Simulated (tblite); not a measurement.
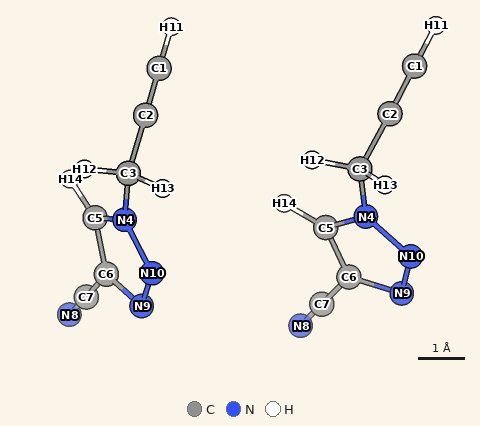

Two geometries of C6H4N4, drawn at one scale. One is the start of a relaxation, the other its converged end. Style: ball-and-stick. Shown from a free direction.

Method: GFN2-xTB geometry optimisation, gas phase (tblite). 

Question: Which one is relaxed?

Answer: The left one is the relaxed one. The energy falls by 7.12 kcal/mol in 98 geometry steps. The largest move after the best rigid fit is that of H14, 0.81 Å. Largest moves by element: H 0.81 Å, N 0.63 Å, C 0.41 Å. Near-neighbour distances that change, for instance: N9–N10 1.331 → 1.269 Å, C1–C2 1.228 → 1.196 Å, C6–C7 1.435 → 1.405 Å, N4–C5 1.372 → 1.347 Å. Bond angles that change, for instance: C6–C5–H14 126.3° → 132.4°, C3–N4–N10 125.8° → 121.5°, C2–C3–H13 106.8° → 110.6°. Groups turn about C3–N4 by about 40°.
